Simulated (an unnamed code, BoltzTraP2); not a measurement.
**Band extrema and thermoelectric coefficients of RbZnCl3 (invented, perovskite type)**

Wanted: the gap, valleys, effective masses and constant-relaxation-time transport of RbZnCl3 (invented, perovskite type).

Calculated with the unnamed code; DFT PBEsol, scalar-relativistic, plane waves, PAW.

## (1) Set-up

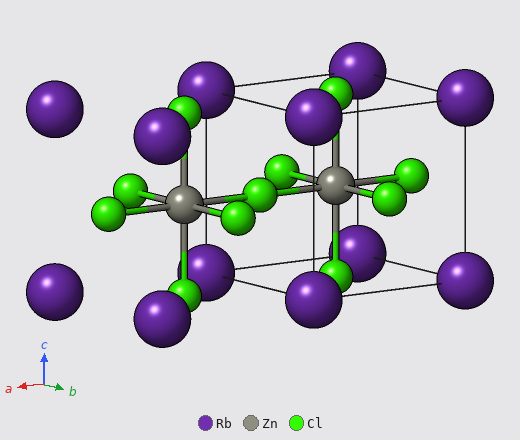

The cell as given, from a free direction (rubidium purple, zinc grey, chlorine green). 2×1×1 cells are drawn. Some periodic images of atoms are drawn too.

## (2) A first look on a coarse mesh

A cheap first run: it tells metal from semiconductor and sets the mesh and the occupations of what follows.

Input file input.yaml:

```yaml
crystal:
  lattice:
    - [5.1, 0.0, 0.0]
    - [0.0, 5.1, 0.0]
    - [0.0, 0.0, 5.1]
  atoms:
    - { symbol: Rb, position: [0.0, 0.0, 0.0] }
    - { symbol: Zn, position: [0.5, 0.5, 0.5] }
    - { symbol: Cl, position: [0.5, 0.5, 0.0] }
    - { symbol: Cl, position: [0.5, 0.0, 0.5] }
    - { symbol: Cl, position: [0.0, 0.5, 0.5] }
kpoints:
  mp_grid: { grid: [4, 4, 4] }
hamiltonian:
  xc: pbesol
scf:
  occupations: { method: gaussian, width: 0.1 }
output:
  forces: true
  stress: true
  eigenvalues: true
```

On the command line:

```sh
$ dft run input.yaml --threads 4 --pin off --max-ram 9216MiB --backend cpu --events-out ev --progress --plain --runs-dir out
```

Numbers of over 12 decimals in the logs are rounded to 6 here.

The program printed:

```text
Engine: dft, x86_64-unknown-linux-gnu
Pseudopotentials: kind: paw
Pseudopotential: Rb, paw, valence charge 9, recommended cutoff 420 eV (normal), Rb.paw
Pseudopotential: Zn, paw, valence charge 12, recommended cutoff 420 eV (normal), Zn.paw
Pseudopotential: Cl, paw, valence charge 7, recommended cutoff 420 eV (normal), Cl.paw
Functional definition: PBEsol
  exchange = pbesol_x
  correlation = pbesol_c
Crystal: 5 atoms, lattice volume = 132.651 Å³
Basis set: ecut = 420 eV, 2553 PW (Γ), exchange–correlation on 72×72×72 points (8 copies of the dense FFT grid, shifted against one another)
Bands: 26, of which v1, the nominal top of the filled ones, is band 21 counted from 1 (20 counted from 0)
Symmetry: 48 space group operations
Space group: Pm-3m (ITA 221), of the structure as read, at distance tolerance 5.1e-5 Å
k-points: 10 of 64
Non-local potential: Rb, projectors of the file, l = 0: 3, l = 1: 2, l = 2: 2
Non-local potential: Zn, projectors of the file, l = 0: 2, l = 1: 2, l = 2: 3, l = 3: 1
Non-local potential: Cl, projectors of the file, l = 0: 2, l = 1: 2, l = 2: 2
PAW form: soft (Blöchl's): semilocal exchange-correlation on the pseudo side does not see the compensation charge
PAW frozen core: Rb, regenerated for the run's functional, and the local potential with it (the file was generated under x = pbe(κ = 0.804, μ = 0.219515), c = pbe(β = 0.066725))
PAW frozen core: Zn, regenerated for the run's functional, and the local potential with it (the file was generated under x = pbe(κ = 0.804, μ = 0.219515), c = pbe(β = 0.066725))
PAW frozen core: Cl, regenerated for the run's functional, and the local potential with it (the file was generated under x = pbe(κ = 0.804, μ = 0.219515), c = pbe(β = 0.066725))
PAW one-centre angular grid: Rb, 110 points (default); XC on 64 Gauss nodes
PAW one-centre angular grid: Zn, 590 points (default); XC on 64 Gauss nodes
PAW one-centre angular grid: Cl, 110 points (default); XC on 64 Gauss nodes
Initial density: superposition of atomic densities (neutral atoms: chi_scale 0, normalization atom), corrected by the library's trained network
Initial wavefunctions: pseudopotential atomic-orbital guess
Functional: x = pbesol(κ = 0.804, μ = 0.123457), c = pbesol(β = 0.046)
SCF iter   1: F=—  HF=-9687.319818 eV  |F-HF|=—  |Δ(HF+E_count)|=         —  Δρ=4.03e-3  dr2=2.96e-2  ethr=1.77e-3  ⟨swp⟩=8.5  Hψ=1356  notcnv=0
preconditioner: auto → Resta (q_TF=auto, 2.252 Å⁻¹)  ε∞=3.9  [insulator: Δε(μ)=0.976 eV  Ē_g=12.040 eV  σ=0.100 eV  W_gap=1.00  n_scr=26 (ndim 8)  ℏωp=20.4 eV  f_vac=0.032  D(μ)=0.00/eV (n_scr^D=0)  ε∞_Penn≈3.9]
SCF iter   2: F=—  HF=-9687.311083 eV  |F-HF|=—  |Δ(HF+E_count)|=   8.74e-3  Δρ=1.47e-3  dr2=4.07e-3  ethr=7.06e-5  ⟨swp⟩=2.6  Hψ=522  notcnv=0
SCF iter   3: F=—  HF=-9687.310389 eV  |F-HF|=—  |Δ(HF+E_count)|=   6.94e-4  Δρ=5.93e-4  dr2=3.01e-4  ethr=9.70e-6  ⟨swp⟩=2.1  Hψ=376  notcnv=0
SCF iter   4: F=—  HF=-9687.310396 eV  |F-HF|=—  |Δ(HF+E_count)|=   6.98e-6  Δρ=2.50e-4  dr2=6.33e-5  ethr=7.16e-7  ⟨swp⟩=2.0  Hψ=349  notcnv=0
SCF iter   5: F=—  HF=-9687.310390 eV  |F-HF|=—  |Δ(HF+E_count)|=   5.99e-6  Δρ=7.10e-5  dr2=7.83e-6  ethr=1.51e-7  ⟨swp⟩=2.1  Hψ=350  notcnv=0
SCF iter   6: F=—  HF=-9687.310397 eV  |F-HF|=—  |Δ(HF+E_count)|=   6.82e-6  Δρ=1.32e-5  dr2=3.77e-7  ethr=1.86e-8  ⟨swp⟩=2.0  Hψ=421  notcnv=0
SCF iter   7: F=-9687.310397 eV  HF=-9687.310397 eV  |F-HF|=4.98e-10  |Δ(HF+E_count)|=   2.60e-7  Δρ=2.69e-6  dr2=1.94e-8  ethr=2.38e-10  ⟨swp⟩=9.7  Hψ=1242  notcnv=0
SCF 1 converged in 7 iterations: F = -9687.310397 eV  dr2 = 1.94e-8
  greatest PAW one-centre occupation: 0.988 electrons in one spin orbital (limit 2), on the Zn atom at site 1 (counted from 0), in its partial waves of l = 2
SCF converged after 7 iterations
Free energy (F): -9687.310397 eV
Harris-Foulkes:  -9687.310397 eV  (|F-HF|=4.98e-10)
Internal energy: -9687.310397 eV  (E = F + TS)
E sigma→0 (E₀):  -9687.310397 eV
Fermi energy:    2.859198 eV
--- Per-component energies (eV) ---
  E_band       = -156.394291
  E_kinetic    = 802.390890
  E_local      = -3437.144406  (includes V_loc(G=0)·N_el)
  E_nonlocal   = 881.994781
  E_hartree    = 1290.609059
  E_xc         = -579.603507
  E_vxc        = -548.753270  (∫ρ·V_xc dr)
  E_paw        = -6291.246004  (= ΣΔE_a)
  E_vpaw       = -436.103269  (= ΣTr[D̂ρ^β])
  E_aug_tail   = -0.000090  (compensation charges beyond the density's cutoff)
  E_ewald      = -2355.467443
  E_core_change = 1.156322  (= ΣΔE_core)
  E_smearing   = -0.000000  (= −TS)
  E_closure    = -0.000000  (closes the sum)
  Σ components = -9687.310397   (vs F -9687.310397, Δ=0.00e0)
--- Forces (eV/Å), atoms counted from 1 ---
  atom   1  Rb    -0.00000000     0.00000000    -0.00000000
  atom   2  Zn    -0.00000000    -0.00000000    -0.00000000
  atom   3  Cl     0.00000000     0.00000000    -0.00000000
  atom   4  Cl    -0.00000000    -0.00000000     0.00000000
  atom   5  Cl     0.00000000     0.00000000    -0.00000000
  max |Σ_I F_I| component: 7.89e-30 eV/Å
--- Stress (GPa, compression-positive) ---
       -3.756840       0.000000       0.000000
       -0.000000      -3.756840       0.000000
        0.000000       0.000000      -3.756840
  P = ⅓ Tr σ = -3.7568 GPa (-37.568 kbar)
--- Band table (eV; the first three rows and the last of 10) ---
  k-point 0: bands = [... 17 lower, 1.6385, 1.9053, 1.9053, 1.9053, 3.3926, 7.8441, 9.1709, 9.1709, ... 1 higher]
  k-point 1: bands = [... 17 lower, 1.5525, 1.5525, 1.8120, 1.8120, 4.6507, 8.5785, 9.6359, 9.7797, ... 1 higher]
  k-point 2: bands = [... 17 lower, 1.4508, 1.4508, 1.7312, 1.7312, 6.1104, 9.6564, 10.2044, 10.2549, ... 1 higher]
  k-point 9: bands = [... 17 lower, 2.0868, 2.3103, 2.3103, 2.3103, 8.2956, 8.2956, 8.2956, 9.3098, ... 1 higher]
```

Run time: 5.3 s. Hardware: 4 threads of Intel Xeon Platinum 8259CL at 2.50GHz (Skylake/Cascade Lake), shared host; peak memory 0.47 GiB.

A gap read on the k-mesh alone can miss the band edges.

Numbers from this step:

```
free energy                         : -9687.3104 eV
pressure                            : -3.757 GPa
energy per atom                     : -1937.4621 eV
volume per atom                     : 26.53 Å³
VBM k                               : -0.5, -0.5, -0.5
CBM k                               : 0, 0, 0
gap on the ground-state mesh        : 1.082 eV
direct gap on the ground-state mesh : 1.487 eV
```

The cell starts stretched (-3.8 GPa), and the mesh shows a gap of 1.08 eV.

## (3) Relaxation

Gaps and masses hang on the geometry, which is therefore relaxed at this level first.

input.yaml, the sections that differ from step 2:

```yaml
kpoints:
  mp_grid: { grid: [6, 6, 6] }
scf:
  occupations: { method: gaussian, width: 0.02 }
output:
  forces: true
  stress: true
  eigenvalues: true
  write_density: true
  write_potential: true
  elf: true
  volumetric_format: npy
relax:
  adjacent_minimum: "off"
  f_tol: 0.005
  max_steps: 80
  cell: { stress_tol: 0.05 }
# crystal, hamiltonian: as in step 2
```

The program printed:

```text
[...]
Crystal: 5 atoms, lattice volume = 132.651 Å³
Basis set: ecut = 420 eV, 2553 PW (Γ), exchange–correlation on 72×72×72 points (8 copies of the dense FFT grid, shifted against one another)
Bands: 26, of which v1, the nominal top of the filled ones, is band 21 counted from 1 (20 counted from 0)
Symmetry: 48 space group operations
[...]
k-points: 20 of 216
[...]
SCF iter   1: F=—  HF=-9687.320729 eV  |F-HF|=—  |Δ(HF+E_count)|=         —  Δρ=4.06e-3  dr2=3.03e-2  ethr=1.77e-3  ⟨swp⟩=9.4  Hψ=2794  notcnv=0
[...]
SCF iter   7: F=-9687.311309 eV  HF=-9687.311309 eV  |F-HF|=2.12e-9  |Δ(HF+E_count)|=   1.39e-7  Δρ=2.58e-6  dr2=1.66e-8  ethr=2.38e-10  ⟨swp⟩=13.8  Hψ=4114  notcnv=0
SCF 1 converged in 7 iterations: F = -9687.311309 eV  dr2 = 1.66e-8
[...]
relax step   1: F+E_penalty+E_count = -9687.31130892 eV  Δ(F+E_penalty+E_count) = +0.000e0 eV  max|allowed force component| = 4.306e-29 eV/Å  Δτ_max = 0.0000 Å  P = -3.754 GPa  Ω = 132.651 Å³  (7 SCF iters, dr2 threshold 1.00e-7 eV, accepted)
Crystal: 5 atoms, lattice volume = 122.718 Å³
Basis set: ecut = 420 eV, 2373 PW (Γ), exchange–correlation on 72×72×72 points (8 copies of the dense FFT grid, shifted against one another)
[...]
iter 1 solved again at ethr=3.37e-5 eV; its pass at ethr=3.10e-3 eV (dr2=1.42e-2 eV) is discarded
[...]
SCF iter   6: F=-9687.484742 eV  HF=-9687.484741 eV  |F-HF|=3.97e-7  |Δ(HF+E_count)|=   1.86e-6  Δρ=2.37e-5  dr2=3.78e-7  ethr=1.19e-9  ⟨swp⟩=11.9  Hψ=4386  notcnv=0
SCF 2 converged in 6 iterations: F = -9687.484742 eV  dr2 = 3.78e-7
relax step   2: F+E_penalty+E_count = -9687.48474157 eV  Δ(F+E_penalty+E_count) = -1.734e-1 eV  max|allowed force component| = 1.757e-29 eV/Å  Δτ_max = 0.0000 Å  P = -1.620 GPa  Ω = 122.718 Å³  energy of the carried Pulay correction = +1.281e-3 eV  (6 SCF iters, dr2 threshold 5.00e-7 eV, accepted)
Crystal: 5 atoms, lattice volume = 116.121 Å³
Basis set: ecut = 420 eV, 2301 PW (Γ), exchange–correlation on 72×72×72 points (8 copies of the dense FFT grid, shifted against one another)
[...]
SCF iter   6: F=-9687.510923 eV  HF=-9687.510923 eV  |F-HF|=1.12e-7  |Δ(HF+E_count)|=   9.03e-7  Δρ=1.50e-5  dr2=1.36e-7  ethr=1.19e-9  ⟨swp⟩=11.5  Hψ=4251  notcnv=0
SCF 3 converged in 6 iterations: F = -9687.510923 eV  dr2 = 1.36e-7
  Residual-converged pass: ⟨swp⟩=1.1  Hψ=601  notcnv=0  max |occ|·‖R‖ = 7.0e-9 eV (tolerance 1.0e-8 eV)  dr2=1.36e-7  dr2_onsite=1.17e-7  max |Δocc| = 0.0e0
relax step   3: F+E_penalty+E_count = -9687.51092329 eV  Δ(F+E_penalty+E_count) = -2.618e-2 eV  max|allowed force component| = 1.411e-29 eV/Å  Δτ_max = 0.0000 Å  P = +0.509 GPa  Ω = 116.121 Å³  energy of the carried Pulay correction = +2.189e-3 eV  (6 SCF iters, dr2 threshold 5.00e-7 eV, accepted)
[...]
relax step   4: F+E_penalty+E_count = -9687.51288143 eV  Δ(F+E_penalty+E_count) = -1.958e-3 eV  max|allowed force component| = 2.945e-30 eV/Å  Δτ_max = 0.0000 Å  P = -0.043 GPa  Ω = 117.634 Å³  energy of the carried Pulay correction = +1.977e-3 eV  (5 SCF iters, dr2 threshold 5.00e-7 eV, accepted)
[...]
SCF iter   6: F=-9687.511004 eV  HF=-9687.511004 eV  |F-HF|=1.46e-11  |Δ(HF+E_count)|=  4.46e-10  Δρ=1.13e-7  dr2=1.47e-11  ethr=1.00e-12  ⟨swp⟩=6.2  Hψ=2641  notcnv=0
SCF 5 converged in 6 iterations: F = -9687.511004 eV  dr2 = 1.47e-11
relax step   5: F+E_penalty+E_count = -9687.51100410 eV  Δ(F+E_penalty+E_count) = +1.877e-3 eV  max|allowed force component| = 1.638e-29 eV/Å  Δτ_max = 0.0000 Å  P = -0.046 GPa  Ω = 117.634 Å³  stress off target by 4.55e-2 GPa  SCF on the basis re-selected at this cell (its energy is not comparable with the rows above)  (6 SCF iters)
basis re-selected at this cell: Δ(F+E_penalty+E_count) = +1.877e-3 eV, ΔP = -0.003 GPa vs the last step (what re-selecting the basis moved, of the pressure what is left beyond the Pulay correction that the steps carried, after the strain that the cell walked since its last selection, with what the two solves' SCF thresholds leave and, on support functions, any second-order correction that the steps lacked; it is no m [...]
SCF converged after 6 iterations
Free energy (F): -9687.511004 eV
[...]
Internal energy: -9687.511004 eV  (E = F + TS)
E sigma→0 (E₀):  -9687.511004 eV
Fermi energy:    4.245363 eV
[...]
--- Stress (GPa, compression-positive) ---
       -0.045526      -0.000000      -0.000000
       -0.000000      -0.045526       0.000000
       -0.000000       0.000000      -0.045526
  P = ⅓ Tr σ = -0.0455 GPa (-0.455 kbar)
--- Band table (eV; the first three rows and the last of 20) ---
  k-point 0: bands = [... 17 lower, 2.6708, 3.0562, 3.0562, 3.0562, 4.9872, 9.2575, 10.1865, 10.1865, ... 1 higher]
  k-point 1: bands = [... 17 lower, 2.6231, 2.6674, 2.9929, 2.9929, 5.6553, 9.6616, 10.4498, 10.5305, ... 1 higher]
  k-point 2: bands = [... 17 lower, 2.5300, 2.5300, 2.8668, 2.8668, 7.0401, 10.6045, 11.1110, 11.3381, ... 1 higher]
  k-point 19: bands = [... 17 lower, 3.4608, 3.5032, 3.5032, 3.5032, 9.6678, 9.6678, 9.6678, 10.5778, ... 1 higher]
--- Relaxed structure (4 steps of the walk, 4 accepted, 1 SCFs on fresh bases) ---
  F+E_penalty+E_count = -9687.51100410 eV   max|allowed force component| = 1.638e-29 eV/Å   (the final SCF, on the basis selected at the relaxed cell)
  cell:  # Å, volume = 117.6335 Å³
    - [4.899785, 0, 0]
    - [0, 4.899785, 0.0]
    - [0, 0.0, 4.899785]
  atoms:
    - { symbol: Rb, position: [0, 0, 0] }
    - { symbol: Zn, position: [0.5, 0.5, 0.5] }
    - { symbol: Cl, position: [0.5, 0.5, 0] }
    - { symbol: Cl, position: [0.5, 0, 0.5] }
    - { symbol: Cl, position: [0, 0.5, 0.5] }
```

Wall time 10 s (4 threads); peak memory 0.56 GiB.

The steps of the relaxation:

```tsv
step	energy less that of the first step (eV)	largest force component (eV/Å)	pressure (GPa)	volume (Å³)
1	0.0000	0.0000	-3.75	132.65
2	-0.1734	0.0000	-1.62	122.72
3	-0.1996	0.0000	0.51	116.12
4	-0.2016	0.0000	-0.04	117.63
5*	-0.1997	0.0000	-0.05	117.63
```

Relaxation steps marked * repeat the geometry before them on a plane-wave basis chosen anew for their cell, so energy and pressure can jump there.

The run keeps the 48 symmetry operations that it works with, so distortions that break them were not tested.

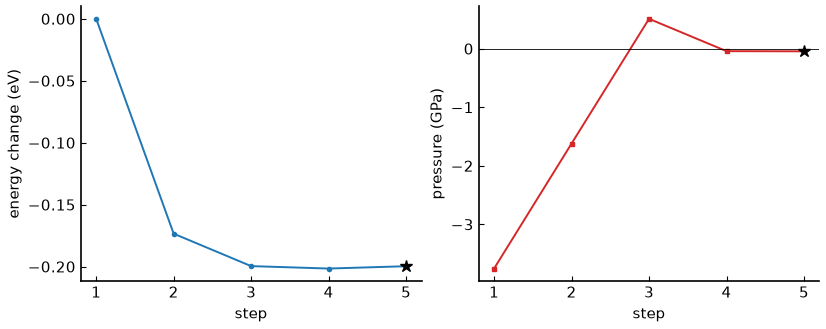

Energy and pressure along the relaxation. Stars mark steps on a basis chosen anew.

```tsv
conventional cell, symmetrised	before	after	change
a (Å)	5.100	4.900	-3.9 %
b (Å)	5.100	4.900	-3.9 %
c (Å)	5.100	4.900	-3.9 %
volume (Å³/atom)	26.53	23.53	-11.3 %
```

Final coordinates:

```xyz
5
Lattice="4.8998 0.0000 0.0000 0.0000 4.8998 0.0000 0.0000 0.0000 4.8998" Properties=species:S:1:pos:R:3 pbc="T T T"
Rb    0.0000    0.0000    0.0000
Zn    2.4499    2.4499    2.4499
Cl    2.4499    2.4499    0.0000
Cl    2.4499    0.0000    2.4499
Cl    0.0000    2.4499    2.4499
```

Numbers from this step:

```yaml
free_energy: -9687.5110 eV
pressure: -0.04553 GPa
energy_per_atom: -1937.5022 eV
volume_per_atom: 23.53 Å³
gap_on_the_ground_state_mesh: 1.484 eV
direct_gap_on_the_ground_state_mesh: 1.931 eV
```

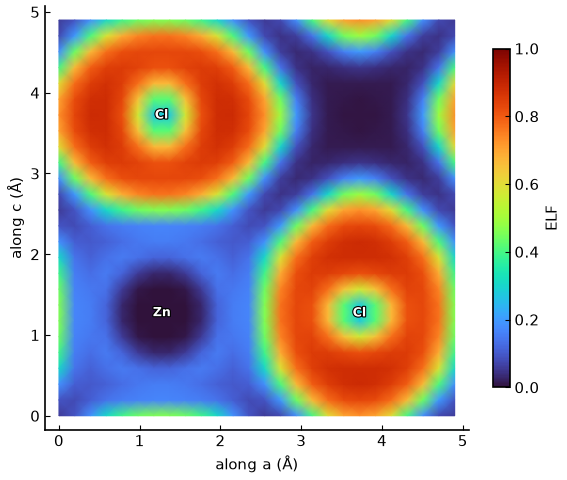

ELF in the ac plane at fractional y = 0.500, with atoms of Zn and Cl within 0.2 Å of it. It is the smooth field of the valence electrons, not physical close to the nuclei. The map starts off the cell's origin, so that atoms lie inside it.

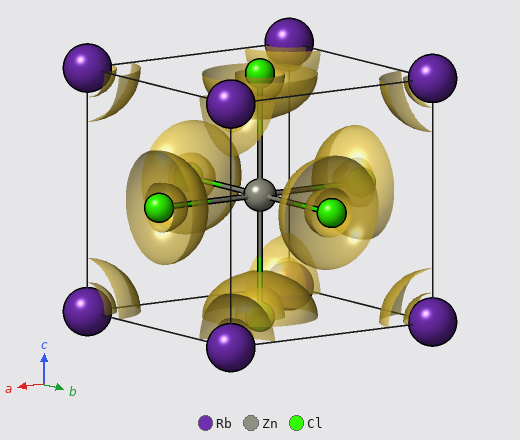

Surface of ELF = 0.81.

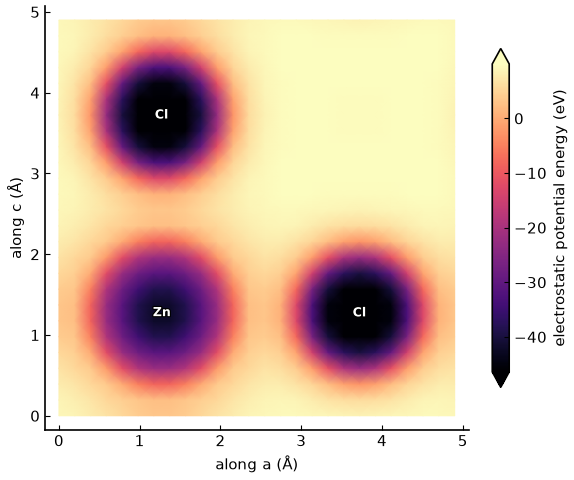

Electrostatic potential energy in the ac plane at fractional y = 0.500, with atoms of Zn and Cl within 0.2 Å of it. With pseudopotentials it is smooth inside the atoms' cores, unlike the true potential. The map starts off the cell's origin, so that atoms lie inside it.

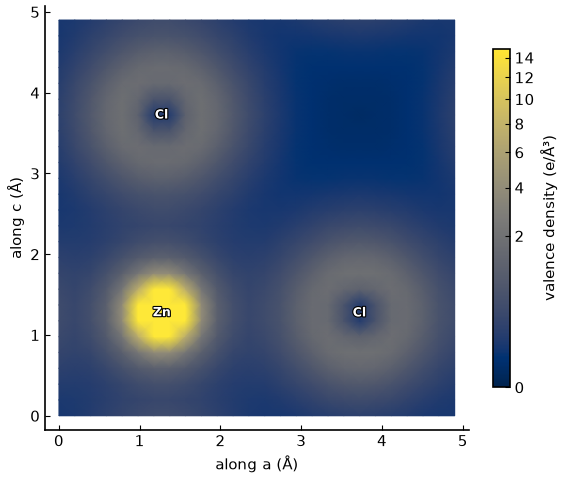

Valence density in the ac plane at fractional y = 0.500, with atoms of Zn and Cl within 0.2 Å of it. It is the smooth field of the valence electrons, not physical close to the nuclei. The map starts off the cell's origin, so that atoms lie inside it. The colour scale is stretched toward low values.

The cell shrank by 11.3 % in volume.

## (4) Relaxation

This relaxation starts from the cell in which the run before ended, with a plane-wave basis chosen for that cell.

input.yaml: that of step 3 with these lines changed.

```diff
@@ -2,5 +2,5 @@
   lattice:
-    - [5.1, 0.0, 0.0]
-    - [0.0, 5.1, 0.0]
-    - [0.0, 0.0, 5.1]
+    - [4.8997854078, 0.0, 0.0]
+    - [0.0, 4.8997854078, 0.0]
+    - [0.0, 0.0, 4.8997854078]
   atoms:
```

The program printed:

```text
[...]
Crystal: 5 atoms, lattice volume = 117.634 Å³
Basis set: ecut = 420 eV, 2325 PW (Γ), exchange–correlation on 72×72×72 points (8 copies of the dense FFT grid, shifted against one another)
Bands: 26, of which v1, the nominal top of the filled ones, is band 21 counted from 1 (20 counted from 0)
Symmetry: 48 space group operations
[...]
k-points: 20 of 216
[...]
--- Relaxed structure (1 steps of the walk, 1 accepted, 1 SCFs on fresh bases) ---
[...]
cell:  # Å, volume = 117.6335 Å³
    - [4.8997854078, 0.0, 0.0]
    - [0.0, 4.8997854078, 0.0]
    - [0.0, 0.0, 4.8997854078]
  atoms:
    - { symbol: Rb, position: [0.0, 0.0, 0.0] }
    - { symbol: Zn, position: [0.5, 0.5, 0.5] }
    - { symbol: Cl, position: [0.5, 0.5, 0.0] }
    - { symbol: Cl, position: [0.5, 0.0, 0.5] }
    - { symbol: Cl, position: [0.0, 0.5, 0.5] }
[key lines of the parts left out:]
SCF converged after 6 iterations
Free energy (F): -9687.511004 eV
Fermi energy:    4.245365 eV
P = ⅓ Tr σ = -0.0455 GPa (-0.455 kbar)
```

It took 3.9 s on 4 threads; peak memory 0.52 GiB.

Little changed from the start: no atom moved by 0.005 Å and no cell edge by 0.1 %.

Numbers from this step:

* pressure: -0.04552 GPa

## (5) Tighter thresholds

The runs that follow take small differences, which need a base closer to rest than an ordinary relaxation gives.

input.yaml, the sections that differ from step 4:

```yaml
scf:
  occupations: { method: fixed }
output:
  forces: true
  stress: true
  eigenvalues: true
relax:
  adjacent_minimum: "off"
  f_tol: 0.001
  max_steps: 60
  cell: { stress_tol: 0.01 }
# crystal, kpoints, hamiltonian: as in step 4
```

The program printed:

```text
[...]
Crystal: 5 atoms, lattice volume = 117.634 Å³
Basis set: ecut = 420 eV, 2325 PW (Γ), exchange–correlation on 72×72×72 points (8 copies of the dense FFT grid, shifted against one another)
Bands: 26, of which v1, the nominal top of the filled ones, is band 21 counted from 1 (20 counted from 0)
Symmetry: 48 space group operations
[...]
k-points: 20 of 216
[...]
--- Relaxed structure (3 steps of the walk, 3 accepted, 1 SCFs on fresh bases) ---
[...]
cell:  # Å, volume = 117.5041 Å³
    - [4.897987, 0.0, 0]
    - [0.0, 4.897987, 0.0]
    - [0.0, 0.0, 4.897987]
  atoms:
    - { symbol: Rb, position: [0, 0, 0] }
    - { symbol: Zn, position: [0.500000, 0.500000, 0.500000] }
    - { symbol: Cl, position: [0.500000, 0.500000, 0] }
    - { symbol: Cl, position: [0.500000, 0, 0.500000] }
    - { symbol: Cl, position: [0, 0.500000, 0.500000] }
[key lines of the parts left out:]
SCF converged after 5 iterations
Free energy (F): -9687.511027 eV
Fermi energy:    3.514937 eV
P = ⅓ Tr σ = 0.0000 GPa (0.000 kbar)
```

It took 6.8 s on 4 threads; peak memory 0.52 GiB; 24 s of CPU time.

Little changed from the start: no atom moved by 0.005 Å and no cell edge by 0.1 %.

Numbers from this step:

| Property | Result |
| --- | --- |
| pressure | 4.41e-6 GPa |
| volume per atom | 23.50 Å³ |
| gap on the ground-state mesh | 1.488 eV |
| direct gap on the ground-state mesh | 1.935 eV |

(Part 1 of 3 ends here.)

[Launcher and loader lines and one remark on files are left out of these logs.]

[Logs are printed without paths, hosts, clocks, repeated set-up lines and the standing remarks that a program may print on its own settings, such as how far it seeks lower states.]

[Hosts, paths, dates, database ids (printed as entryN), source tags and the programs' standing remarks are cut or masked in the printed files.]
